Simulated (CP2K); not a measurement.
**PM3 run of CHF3O (SMILES OC(F)(F)F)**

What is the energy change on altering one bond length of CHF3O at PM3? 

Program for the calculation: CP2K 2026.2.

2 further runs of the same task are left out: 2 set aside as unsound or not needed.

**1. The structure to begin with**

CHF3O has 6 atoms, charge 0, and is taken as a singlet. SMILES: `OC(F)(F)F`. The shape is that of a PBE0-D4/def2-TZVP optimisation.

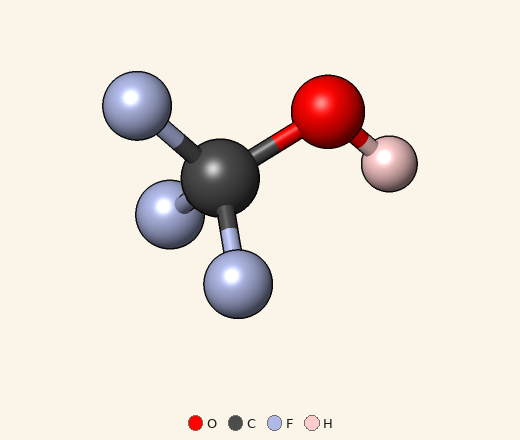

The structure, seen from a chosen angle (oxygen red, carbon dark grey, fluorine light blue, hydrogen pink).

**2. Energy and forces at PM3**

The input, mol.inp:

```
&GLOBAL
  PROJECT_NAME mol
  RUN_TYPE ENERGY_FORCE
  PRINT_LEVEL MEDIUM
&END GLOBAL

&FORCE_EVAL
  METHOD QS
  &DFT
    CHARGE 0
    MULTIPLICITY 1
    &QS
      METHOD PM3
      EPS_DEFAULT 1.0E-10
      &SE
        &COULOMB
          CUTOFF [angstrom] 50
          RC_RANGE [angstrom] 0
        &END COULOMB
        &EXCHANGE
          CUTOFF [angstrom] 50
          RC_RANGE [angstrom] 0
        &END EXCHANGE
      &END SE
    &END QS
    &POISSON
      PERIODIC NONE
      POISSON_SOLVER ANALYTIC
    &END POISSON
    &SCF
      SCF_GUESS ATOMIC
      EPS_SCF 1.0E-07
      MAX_SCF 100
      ADDED_MOS 4
      &DIAGONALIZATION
        ALGORITHM STANDARD
      &END DIAGONALIZATION
      &MIXING
        METHOD DIRECT_P_MIXING
        ALPHA 0.4
      &END MIXING
    &END SCF
    &PRINT
      &MOMENTS
        PERIODIC F
        REFERENCE COM
        MAX_MOMENT 1
      &END MOMENTS
      &MO ON
        ENERGIES T
        OCCUPATION_NUMBERS T
        NDIGITS 6
        &EACH
          QS_SCF 0
        &END EACH
        ADD_LAST NUMERIC
      &END MO
      &HIRSHFELD OFF
      &END HIRSHFELD
    &END PRINT
  &END DFT
  &SUBSYS
    &CELL
      ABC [angstrom] 9.9 10.5 10.1
      PERIODIC NONE
    &END CELL
    &COORD
      O      4.599500     5.632550     6.087350
      C      4.997300     5.191550     4.885350
      F      3.983600     5.112550     4.012650
      F      5.520700     3.989250     5.032150
      F      5.916400     5.992550     4.329350
      H      4.215100     6.510750     5.988950
    &END COORD
  &END SUBSYS
  &PRINT
    &FORCES ON
    &END FORCES
  &END PRINT
&END FORCE_EVAL
```

Run with:

```sh
OMP_NUM_THREADS=1 cp2k.psmp -i mol.inp -o mol.out
```

Log:

```text
CP2K| version string:                                       CP2K version 2026.2
[...]
 GLOBAL| Method name                                                        CP2K
[...]
 GLOBAL| Run type                                                   ENERGY_FORCE
[...]
                             - Atoms:                                          6
[...]
                             - Spherical basis functions:                     21
[...]
 Number of electrons:                                                         32
[...]
     1 P_Mix/Diag. 0.40E+00    0.0     0.71470255       -59.5899212272 -5.96E+01
[...]
    17 DIIS/Diag.  0.59E-07    0.0     0.00000006       -64.3297931664 -9.95E-13
  *** SCF run converged in    17 steps ***
  Core-core repulsion energy [eV]:                           2641.01047980383828
  Core Hamiltonian energy [eV]:                             -3003.75067945104593
  Two-electron integral energy [eV]:                        -2775.52499123352709
  Electronic energy [eV]:                                   -4391.51317506780924
  Total energy [eV]:                                        -1750.50269526397142
  Atomic reference energy [eV]:                              1740.90696513871899
  Heat of formation [kcal/mol]:                              -221.28281106757194
[...]
 SE_DIPOLE| Moment [Debye]          0.75977641      -1.53659251      -0.35974197
 SE_DIPOLE| Derivative [a.u.]       0.00000000       0.00000000       0.00000000
 ENERGY| Total FORCE_EVAL ( QS ) energy [hartree]            -64.329793166406944
 FORCES| Atomic forces [hartree/bohr]
 FORCES|   Atom     x               y               z               |f|
 FORCES|      1 -1.26405845E-02  2.01324052E-02  2.11605449E-02   3.18255680E-02
 FORCES|      2  2.91811729E-03  4.13616090E-03 -2.92063053E-02   2.96417190E-02
 FORCES|      3 -8.78159075E-03 -1.30575342E-03 -4.51894330E-03   9.96203678E-03
 FORCES|      4  6.95957284E-03 -1.81509003E-02  7.95244534E-03   2.10031479E-02
 FORCES|      5  7.59075694E-03  6.15355490E-03 -1.81246549E-03   9.93835298E-03
 FORCES|      6  3.95372821E-03 -1.09654673E-02  6.42472385E-03   1.33097903E-02
 FORCES| Sum    -3.19189120E-16 -5.55111512E-16 -7.77156117E-16
 FORCES| Total atomic force                                       1.00697672E-15
[...]
```

Run time: 1.1 s. Hardware: 1 thread of Intel Xeon Platinum 8259CL at 2.50GHz (Skylake/Cascade Lake), shared host; peak memory 0.19 GiB.

**3. The distorted shape**

The input, calc.inp:

```
&global
    project_name calc
    run_type ENERGY_FORCE
    print_level MEDIUM
&end

&force_eval
    method Quickstep
    &dft
        &qs
            method PM3
            eps_default 1.0E-10
            &se
                &coulomb
                    cutoff [angstrom] 50
                    rc_range [angstrom] 0
                &end
                &exchange
                    cutoff [angstrom] 50
                    rc_range [angstrom] 0
                &end
            &end
        &end
        ! no periodic images
        &poisson
            periodic NONE
            poisson_solver ANALYTIC
        &end
        ! SCF settings
        &scf
            scf_guess ATOMIC
            eps_scf 1.0E-07
            max_scf 100
            added_mos 4
            &diagonalization
                algorithm STANDARD
            &end
            &mixing
                method DIRECT_P_MIXING
                alpha 0.4
            &end
        &end
        &print
            &moments
                periodic F
                reference COM
                max_moment 1
            &end
            &mo ON
                energies T
                occupation_numbers T
                ndigits 6
                &each
                    qs_scf 0
                &end
                add_last NUMERIC
            &end
            &hirshfeld OFF
            &end
        &end
    &end
    &subsys
        &cell
            abc 10.1 10.5 10.1
            periodic NONE
        &end
        &coord
            O      4.607606     5.632550     6.087350
            C      5.005406     5.191550     4.885350
            F      3.991706     5.112550     4.012650
            F      5.528806     3.989250     5.032150
            F      6.108294     6.152722     4.218170
            H      4.223206     6.510750     5.988950
        &end
    &end
    ! extra output
    &print
        &forces ON
        &end
    &end
&end
```

Run with:

```sh
OMP_NUM_THREADS=1 cp2k.psmp calc.inp > calc.out
```

Log:

```text
CP2K| version string:                                       CP2K version 2026.2
[...]
 GLOBAL| Method name                                                        CP2K
[...]
 GLOBAL| Run type                                                   ENERGY_FORCE
[...]
                             - Atoms:                                          6
[...]
                             - Spherical basis functions:                     21
[...]
 Number of electrons:                                                         32
[...]
     1 P_Mix/Diag. 0.40E+00    0.0     0.71551735       -59.7601288481 -5.98E+01
[...]
    18 DIIS/Diag.  0.11E-06    0.0     0.00000007       -64.2858345166 -1.42E-13
  *** SCF run converged in    18 steps ***
  Core-core repulsion energy [eV]:                           2557.14143180113251
  Core Hamiltonian energy [eV]:                             -3001.00749756962159
  Two-electron integral energy [eV]:                        -2610.88090760618707
  Electronic energy [eV]:                                   -4306.44795137271467
  Total energy [eV]:                                        -1749.30651957158261
  Atomic reference energy [eV]:                              1740.90696513871899
  Heat of formation [kcal/mol]:                              -193.69834211237085
[...]
 SE_DIPOLE| Moment [Debye]          1.41818867      -1.03171159      -0.78108512
 SE_DIPOLE| Derivative [a.u.]       0.00000000       0.00000000       0.00000000
 ENERGY| Total FORCE_EVAL ( QS ) energy [hartree]            -64.285834516648720
 FORCES| Atomic forces [hartree/bohr]
 FORCES|   Atom     x               y               z               |f|
 FORCES|      1 -4.97602300E-03  1.86479842E-02  7.48168570E-03   2.06998488E-02
 FORCES|      2  7.12091821E-02  6.48226563E-02 -6.80351793E-02   1.17904665E-01
 FORCES|      3  7.72950038E-03  5.20239359E-03  2.19318627E-04   9.31977338E-03
 FORCES|      4  7.93093274E-03 -1.73026348E-03  2.99506714E-03   8.65239464E-03
 FORCES|      5 -8.75649318E-02 -7.60881928E-02  5.28355699E-02   1.27470106E-01
 FORCES|      6  5.67133959E-03 -1.08545778E-02  4.50353790E-03   1.30486706E-02
 FORCES| Sum    -1.51267887E-15  1.99840144E-15  8.32667268E-16
 FORCES| Total atomic force                                       2.64104912E-15
[...]
```

It took 1.1 s on 1 thread of Intel Xeon Platinum 8259CL at 2.50GHz (Skylake/Cascade Lake), shared host; peak memory 0.19 GiB.

**4. Results**

At PM3:

```
                                                         quantity            value
                                        first shape: total energy     -64.32979 Eh
                                       first shape: dipole moment           1.75 D
                                         first shape: HOMO energy        -14.03 eV
                                         first shape: LUMO energy          1.15 eV
                                       first shape: HOMO–LUMO gap         15.18 eV
           first shape: heat of formation at this unrelaxed shape  -221.3 kcal/mol
                            first shape: largest force on an atom       1.637 eV/Å
                                    distorted shape: total energy     -64.28583 Eh
                                   distorted shape: dipole moment           1.92 D
                                     distorted shape: HOMO energy        -14.08 eV
                                     distorted shape: LUMO energy         -0.15 eV
                                   distorted shape: HOMO–LUMO gap         13.93 eV
       distorted shape: heat of formation at this unrelaxed shape  -193.7 kcal/mol
                        distorted shape: largest force on an atom       6.555 eV/Å
energy change with the C2–F5 bond stretched from 1.340 to 1.608 Å         1.196 eV
```

What this shows: With the C2–F5 bond stretched from 1.340 to 1.608 Å the energy rises by 1.20 eV (115 kJ/mol). The first shape isn't relaxed at this level, so the change isn't measured from a minimum. The largest force (first shape) is 1.64 eV/Å: the shape isn't a stationary point for this species at this level.
